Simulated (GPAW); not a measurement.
# AlBNH2Cl (SMILES [Cl][Al]1[BH][NH]1): levels of theory compared

We compute a comparison of 3 runs (PBE/real-space grid, RPBE-TS/real-space grid, PBE/dzp) of AlBNH2Cl. The job is set up through an ASE script.

The calculation is run with GPAW 26.7.0.

4 further runs of the same task are left out: 4 set aside as unsound or not needed.

## 1. The structure to begin with

AlBNH2Cl has 6 atoms, charge 0, and is taken as a singlet. SMILES: `[Cl][Al]1[BH][NH]1`. The shape comes from GFN2-xTB, which is rough for such elements, and wasn't checked as a minimum.

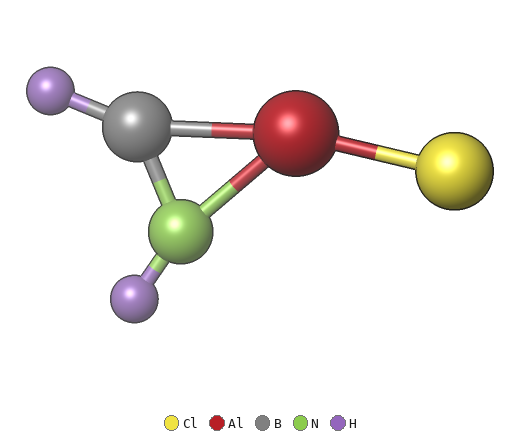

Viewed from a chosen angle; chlorine yellow, aluminium red, boron grey, nitrogen green, hydrogen purple.

## 2. The charge distribution at PBE/real-space grid (scalar-relativistic datasets) (run 1)

The input, run_sp.py:

```python
import numpy as np
from ase import Atoms
from ase.units import Debye
from gpaw import GPAW

# Atomic positions
mol = Atoms('ClAlBNHH',
    positions=[[ -1.381780,  -2.680140,   0.559380],
               [ -0.372840,  -1.122240,  -0.256020],
               [  0.543100,   0.567930,  -0.724090],
               [  0.002450,   0.542630,   0.561750],
               [  1.135150,   1.361160,  -1.344100],
               [  0.073920,   1.330660,   1.203080]])
mol.center(vacuum=4.5)

# Ground state
calculator = GPAW(mode='fd', xc='PBE', maxiter=150, h=0.18, txt='-')
mol.calc = calculator

energy = mol.get_potential_energy()
print(f'Energy = {energy:.5f} eV')
forces = mol.get_forces()
print('Forces (eV/Ang)')
for symbol, f in zip(mol.symbols, forces):
    print(f'{symbol:2} {f[0]:9.4f} {f[1]:9.4f} {f[2]:9.4f}')
dipole = mol.get_dipole_moment() / Debye
print(f'Dipole: {np.linalg.norm(dipole):.3f} D')
homo, lumo = calculator.get_homo_lumo()
print(f'HOMO                    {homo:.3f} eV')
print(f'LUMO: {lumo:.3f} eV')
print(f'Gap: {lumo - homo:.3f} eV')
```

The run is started by

```
$ python run_sp.py
```

The program printed:

```text
[...]
Number of symmetries: 1
[...]
  Number of IBZ points: 1
[...]
Spin-components: 1 (collinear spins)
Bands:           16
[...]
  Valence electrons: 20.0
[...]
  Grid points: [64 72 64]
  Charge: 0.0  # |e|
[...]
    cutoffs:
[...]
occupation numbers:
  # Zero width
[...]
xc functional:
  name: PBE with 2 nearest neighbor stencil
[...]
|iter     |     time |      energy | eigst |  dens |
[...]
|iter:   1| 00:00:03 |  -32.313376 | +1.06 |       |
[...]
|iter:  15| 00:00:24 |  -28.081762c| -7.68c| -5.91c|
Converged in 15 steps
[...]
Energy contributions relative to reference atoms: (reference = -21334.564057)
Energy contributions:
  Kinetic:          34.387591
  Coulomb:         -34.681683
  Zero:              0.589518
  External:          0.000000
  Xc:              -28.377188
  Entropy:           0.000000
  Spinorbit:         0.000000
  ----------------------------
  Free energy:     -28.081762
  Extrapolated:    -28.081762
dipole moment: (0.010062, 0.109242, 0.090606)  # |e|*Ang
Fermi level: -3.824
Eigenvalues  # (at kpt = [0.000, 0.000, 0.000])
| band index |      eig [eV] | occ [0-2] |
|------------|---------------|-----------|
|          0 |       -20.997 |     2.000 |
|        ... |               |           |
|          2 |       -13.359 |     2.000 |
|          3 |       -10.764 |     2.000 |
|          4 |       -10.248 |     2.000 |
|          5 |        -8.572 |     2.000 |
|          6 |        -8.545 |     2.000 |
|          7 |        -7.996 |     2.000 |
|          8 |        -7.728 |     2.000 |
|          9 |        -5.625 |     2.000 |
|         10 |        -2.023 |     0.000 |
|         11 |        -1.937 |     0.000 |
[...]
Gap: 3.602 eV
Transition (v -> c):
[...]
Forces (eV/Ang)
Cl   -0.7236   -1.1200    0.5690
Al    0.5592    1.2811   -0.0350
B     0.0270    0.0360   -0.0133
N    -0.1281   -0.7076   -0.3764
H     0.3782    0.4771   -0.4309
H    -0.0699    0.0925    0.2852
Dipole: 0.683 D
HOMO                    -5.625 eV
LUMO: -2.023 eV
Gap: 3.602 eV
```

Run time: 25 s. Hardware: 1 thread of Arm Neoverse V1, shared host; peak memory 0.75 GiB.

## 3. Energy and one-electron properties at RPBE-TS/real-space grid (scalar-relativistic datasets) (run 2)

The input, run.xyz:

```xyz
6

Cl    -1.381780    -2.680140     0.559380
Al    -0.372840    -1.122240    -0.256020
B      0.543100     0.567930    -0.724090
N      0.002450     0.542630     0.561750
H      1.135150     1.361160    -1.344100
H      0.073920     1.330660     1.203080
```

The input, calc.py:

```python
import numpy as np
from ase.calculators.vdwcorrection import vdWTkatchenko09prl
from ase.io import read
from ase.units import Debye
from gpaw import GPAW
from gpaw.analyse.hirshfeld import HirshfeldPartitioning
from gpaw.analyse.vdwradii import vdWradii
from gpaw.mpi import world

# Structure
molecule = read('run.xyz')
molecule.set_cell([14.0, 14.0, 14.0])
molecule.center()

# Ground state
dft = GPAW(mode='fd', h=0.16, xc='RPBE', maxiter=150, legacy_gpaw=True, txt='-')
molecule.calc = vdWTkatchenko09prl(HirshfeldPartitioning(dft), vdWradii(molecule.get_chemical_symbols(), 'PBE', world=world))

energy = molecule.get_potential_energy()
print(f'Energy                  {energy:.5f} eV')
forces = molecule.get_forces()
print('Forces (eV/Ang)')
for symbol, f in zip(molecule.symbols, forces):
    print(f'{symbol:2} {f[0]:9.4f} {f[1]:9.4f} {f[2]:9.4f}')
dipole = dft.get_dipole_moment(molecule) / Debye
print(f'Dipole = {np.linalg.norm(dipole):.3f} D')
homo, lumo = dft.get_homo_lumo()
print(f'HOMO                    {homo:.3f} eV')
print(f'LUMO = {lumo:.3f} eV')
print(f'Gap                     {lumo - homo:.3f} eV')
```

The run is started by

```
$ python3 calc.py
```

The program printed:

```text
[...]
    cutoffs:
[...]
  Total Charge: 0.000000
[...]
Number of atoms: 6
[...]
Number of bands in calculation: 16
Number of valence electrons: 20
[...]
iter:   1 hh:mm:ss   -31.143678
[...]
iter:  23 hh:mm:ss   -27.156553c  -7.50c -5.92c
Converged after 23 iterations.
Dipole moment: (0.007652, 0.102508, 0.089950) |e|*Ang
Energy contributions relative to reference atoms: (reference = -21345.511285)
Kinetic:        +34.586249
Potential:      -34.626090
External:        +0.000000
XC:             -27.535576
Entropy (-ST):   +0.000000
Local:           +0.418863
SIC:             +0.000000
--------------------------
Free energy:    -27.156553
Extrapolated:   -27.156553
 Band  Eigenvalues  Occupancy
    0    -21.02040    2.00000
    1    -20.70710    2.00000
    2    -13.32379    2.00000
    3    -10.72988    2.00000
    4    -10.20954    2.00000
    5     -8.52922    2.00000
    6     -8.50167    2.00000
    7     -7.94356    2.00000
    8     -7.66075    2.00000
    9     -5.59393    2.00000
   10     -1.96196    0.00000
   11     -1.87913    0.00000
   12     -0.61203    0.00000
   13     -0.57356    0.00000
[...]
Fermi level: -3.77794
Gap: 3.632 eV
Transition (v -> c):
[...]
Forces (eV/Ang)
Cl   -0.9840   -1.5012    0.7637
Al    0.5746    1.1000   -0.2472
B     0.2769    0.3843   -0.2550
N    -0.1687   -0.4789   -0.0669
H     0.3614    0.4560   -0.3906
H    -0.0582    0.0385    0.1824
Dipole = 0.656 D
HOMO                    -5.594 eV
LUMO = -1.962 eV
Gap                     3.632 eV
```

Wall time 89 s (1 thread of Arm Neoverse V1, shared host); peak memory 1.5 GiB.

## 4. Energy and one-electron properties at PBE/dzp (scalar-relativistic datasets) (run 3)

The input, run.py:

```python
import numpy as np
from ase import Atoms
from ase.units import Debye
from gpaw import GPAW

# Atomic positions
atoms = Atoms('ClAlBNHH',
    positions=[[ -1.381780,  -2.680140,   0.559380],
               [ -0.372840,  -1.122240,  -0.256020],
               [  0.543100,   0.567930,  -0.724090],
               [  0.002450,   0.542630,   0.561750],
               [  1.135150,   1.361160,  -1.344100],
               [  0.073920,   1.330660,   1.203080]])
atoms.center(vacuum=4.5)

# GPAW settings
dft = GPAW(mode='lcao', basis='dzp', h=0.18, xc='PBE', maxiter=150, txt='-')
atoms.calc = dft

energy = atoms.get_potential_energy()
print(f'Energy                  {energy:.5f} eV')
forces = atoms.get_forces()
print('Forces (eV/Ang)')
for symbol, f in zip(atoms.symbols, forces):
    print(f'{symbol:2} {f[0]:9.4f} {f[1]:9.4f} {f[2]:9.4f}')
dipole = atoms.get_dipole_moment() / Debye
print(f'Dipole                  {np.linalg.norm(dipole):.3f} D')
homo, lumo = dft.get_homo_lumo()
print(f'HOMO                    {homo:.3f} eV')
print(f'LUMO: {lumo:.3f} eV')
print(f'Gap = {lumo - homo:.3f} eV')
```

The run is started by

```
$ python3 -u run.py | tee run.out
```

The program printed:

```text
[...]
Number of symmetries: 1
[...]
  Number of IBZ points: 1
[...]
basis functions: 62
Spin-components: 1 (collinear spins)
Bands:           16
[...]
  Valence electrons: 20.0
[...]
  Grid points: [64 72 64]
  Charge: 0.0  # |e|
[...]
    cutoffs:
[...]
occupation numbers:
  # Zero width
[...]
xc functional:
  name: PBE with 2 nearest neighbor stencil
[...]
|iter     |     time |      energy | eigst |  dens |
[...]
|iter:   1| 00:00:05 |  -29.171437 |      c|       |
[...]
|iter:  10| 00:00:12 |  -26.463981c|      c| -4.37c|
Converged in 10 steps
[...]
Energy contributions relative to reference atoms: (reference = -21334.564057)
Energy contributions:
  Kinetic:          34.142568
  Coulomb:         -32.444638
  Zero:              0.326445
  External:          0.000000
  Xc:              -28.488356
  Entropy:           0.000000
  Spinorbit:         0.000000
  ----------------------------
  Free energy:     -26.463981
  Extrapolated:    -26.463981
dipole moment: (-0.035461, 0.056280, 0.146184)  # |e|*Ang
Fermi level: -3.519
Eigenvalues  # (at kpt = [0.000, 0.000, 0.000])
| band index |      eig [eV] | occ [0-2] |
|------------|---------------|-----------|
|          0 |       -20.903 |     2.000 |
|        ... |               |           |
|          2 |       -13.270 |     2.000 |
|          3 |       -10.606 |     2.000 |
|          4 |       -10.067 |     2.000 |
|          5 |        -8.298 |     2.000 |
|          6 |        -8.290 |     2.000 |
|          7 |        -7.794 |     2.000 |
|          8 |        -7.512 |     2.000 |
|          9 |        -5.436 |     2.000 |
|         10 |        -1.602 |     0.000 |
|         11 |        -1.593 |     0.000 |
[...]
Gap: 3.834 eV
Transition (v -> c):
[...]
Forces (eV/Ang)
Cl   -0.8433   -1.2863    0.6773
Al    0.6693    1.2398   -0.3356
B    -0.1173   -0.4514   -0.1536
N    -0.3435   -0.9437   -0.0971
H     0.6798    0.8861   -0.7439
H    -0.0048    0.5887    0.6551
Dipole                  0.771 D
HOMO                    -5.436 eV
LUMO: -1.602 eV
Gap = 3.834 eV
```

Wall time 13 s (1 thread of Arm Neoverse V1, shared host); peak memory 0.72 GiB.

## 5. The series

| run | level | grid spacing | box rule | energy (Eh) | dipole moment (D) | HOMO energy (eV) | LUMO energy (eV) | wall time |
| --- | --- | --- | --- | --- | --- | --- | --- | --- |
| 1 | PBE/real-space grid (scalar-relativistic datasets) | 0.18 | center | -785.062754 | 0.68 | -5.62 | -2.02 | 25 s |
| 2 | RPBE-TS/real-space grid (scalar-relativistic datasets) | 0.16 | cube | -785.443703 | 0.66 | -5.59 | -1.96 | 89 s |
| 3 | PBE/dzp (scalar-relativistic datasets) | 0.18 | center | -785.003301 | 0.77 | -5.44 | -1.60 | 13 s |

## 6. Outcome

| quantity | value |
| --- | --- |
| run 3: energy as printed (from the program's reference atoms) | -26.4640 eV |
| run 3: dipole moment | 0.77 D |
| run 3: HOMO energy | -5.44 eV |
| run 3: LUMO energy | -1.60 eV |
| run 3: HOMO–LUMO gap | 3.83 eV |
| run 3: largest force on an atom | 1.681 eV/Å |

In words: The dipole moment (its size) runs from 0.66 D (RPBE-TS/real-space grid) to 0.77 D (PBE/dzp). The two ends differ in method and basis. The HOMO–LUMO gap runs from 3.60 eV (PBE/real-space grid) to 3.83 eV (PBE/dzp). Totals of different functionals can't be ranked against each other. All runs together took 2.1 min, the longest 89 s.
